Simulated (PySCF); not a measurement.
```xyz
4
charge 0, multiplicity 1
Al   -0.9568   -0.8189   -0.0262
H    -1.7551   -0.0098   -1.0932
F     0.1523   -1.9396   -0.4728
F    -1.1999   -0.5732    1.5758
```

Work out the structure from the coordinates.

The molecule is AlF₂H. The point group is C2v. All atoms lie on one plane. Coordination: 1 Al trigonal planar.

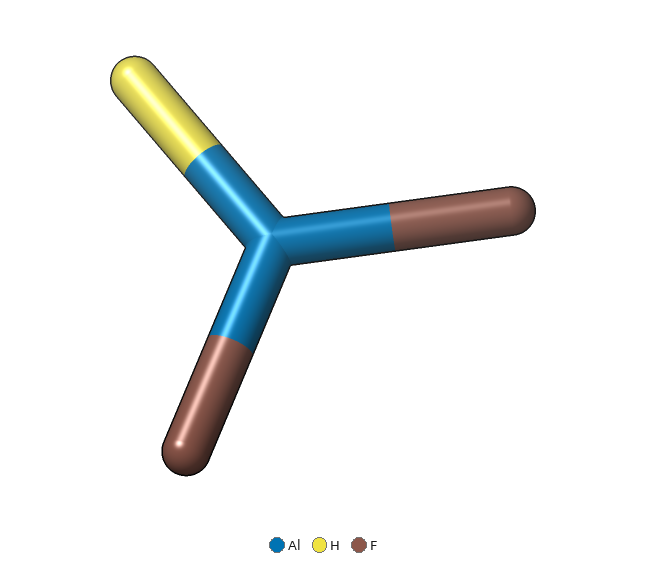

The picture comes from a calculation with PySCF.

Run time: the PBE0-D4/def2-TZVP vibrational analysis behind this (4 atoms in its input) took 33 s of wall time on 4 threads of Arm Neoverse V2. The host was shared, so the time is rough.
